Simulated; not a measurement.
Single-point calculation of Ni

System: Ni (Fm-3m, 10 atoms in the cell).
Method: DFT, PBEsol, all-electron LAPW, scalar-relativistic.

It belongs to a series of runs on one base structure; here: bulk in the slab's orientation, LAPW.

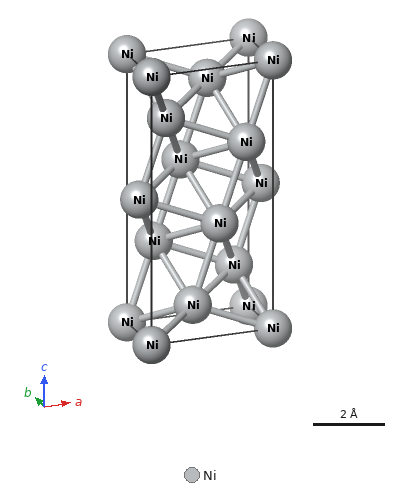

The structure (ball-and-stick view of the cell of the calculation, seen slightly off an axis). An atom can appear more than once, as a periodic image. Near neighbours in the periodic cell (some may lie outside the picture): Ni has 12 Ni at 2.45 Å.

### Input
```yaml
crystal:
  lattice:
    - [-1.7319139092, 3.4638278184, 1.7319139092]
    - [0.0, 0.0, 3.4638278184]
    - [6.9276556368, 3.4638278184, 0.0]
  atoms:
    - { symbol: Ni, position: [0.0, 0.0, 0.0], spin: 1.0 }
    - { symbol: Ni, position: [0.0, 0.5, 0.5], spin: 1.0 }
    - { symbol: Ni, position: [0.2, 0.4, 0.8], spin: 1.0 }
    - { symbol: Ni, position: [0.4, 0.3, 0.1], spin: 1.0 }
    - { symbol: Ni, position: [0.6, 0.2, 0.4], spin: 1.0 }
    - { symbol: Ni, position: [0.8, 0.1, 0.7], spin: 1.0 }
    - { symbol: Ni, position: [0.2, 0.9, 0.3], spin: 1.0 }
    - { symbol: Ni, position: [0.4, 0.8, 0.6], spin: 1.0 }
    - { symbol: Ni, position: [0.6, 0.7, 0.9], spin: 1.0 }
    - { symbol: Ni, position: [0.8, 0.6, 0.2], spin: 1.0 }
magnetization:
  spin_polarized: true
kpoints:
  mp_grid: { grid: [10, 10, 5] }
scf:
  occupations: { method: fermi_dirac, width: 0.08 }
hamiltonian:
  xc: pbesol
  pseudopotentials: { kind: all_electron, lapw: { basis_error: 0.001 } }
output:
  forces: true
  stress: true
  eigenvalues: true
```

Machine: 2 threads of Intel Xeon @ 2.90GHz (Ice Lake), 192 GiB of memory available, shared host.

Run as:
```bash
dft run input.yaml --threads 2 --pin off --max-ram 6144MiB --backend cpu --events-out ev --progress --plain --runs-dir out
```

### What the program printed
```
LAPW: plane waves up to 9.195 Å⁻¹, error target 1.0e-3 eV per atom; small_component_spin mean_spin; Ni in spheres of 1.225 Å, 18 of its electrons in bands, Dirac shells [] (how accurate: hamiltonian.pseudopotentials.lapw.basis_error, Limitations)
Engine: dft, x86_64-unknown-linux-gnu
Pseudopotentials: kind: all_electron
Pseudopotential: Ni, LAPW, valence charge 18, lapw/all_electron/scalar/gaussian/Ni, Koelling and Harmon's equation, gaussian nucleus
Functional definition: PBEsol
  exchange = pbesol_x
  correlation = pbesol_c
Error: memory limit exceeded: the `scf loop` phase needs 7.84 GiB against the run's memory maximum of 6.00 GiB; largest carriers: full-potential states 4.50 GiB, wavefunctions 1.61 GiB, full-potential basis 0.62 GiB, open shells' solve in a pass 0.40 GiB, unmodelled-tail allowance 0.30 GiB; a smaller basis.ecutwfc or, where none is typed, a larger hamiltonian.pseudopotentials.lapw.basis_error lowers the `full-potential` rows, and so do fewer k-points and bands; a spill directory would not be enough: with 282 of 282 wavefunction blocks spilled the largest phase would still need 6.25 GiB
with nothing else changed it takes a maximum of at least 7.85 GiB, with nothing to spare, and 8.63 GiB leaves up to a tenth: --max-ram 8.63GiB where that set the maximum, else more of the term that did, and with no share typed, where 8.63 GiB is over 0.88 of the host's memory or its container's limit, a share of 0.88 or more that holds the maximum too (--max-ram-frac F), where one does; The budget is ten elevenths of this run's memory maximum, which was set by `override`, `--max-ram`. Only more of that lifts it, as far as the next of its terms, where there is one: `probe`, the memory found free on the host or within its container's limit (plus what this process already holds); `hard-limit-fraction`, `--max-ram-frac`'s share of the host's memory or its container's limit, at most the whole. Or run on fewer --threads (every phase holds memory for each worker), or reduce the deck (k-points, bands, cutoff, basis.xc_grid; a resume cannot: its deck is fixed); --dry-run prints the memory plan (there is none under scf.eigensolver.kind: dense, nor of a phonons: deck that is refused for the q-mesh of its integrals; under relax.cell it leaves out what runs after the relaxation; the manual's page Python interface lists what else it leaves out, under The engine at run.memory_plan())
```

### Outcome

- outcome: refused by the program
- space group (tolerance 0.01 Å): Fm-3m (225)

The program refused the input: “memory limit exceeded: the `scf loop` phase needs 7.84 GiB against the run's memory maximum of 6.00 GiB; largest carriers: full-potential states 4.50 GiB, wavefunctions 1.61 GiB, full-potential basis 0.62 GiB, open shells' solve in a pass 0.40 GiB, unmodelled-tail allowance 0.30 GiB …”

Cost: the run behind this (10 atoms in its input) lasted 0.29 s of wall time on 2 threads of Intel Xeon Platinum 8375C (Ice Lake). The machine was shared, so the time is rough. The program was a development build.
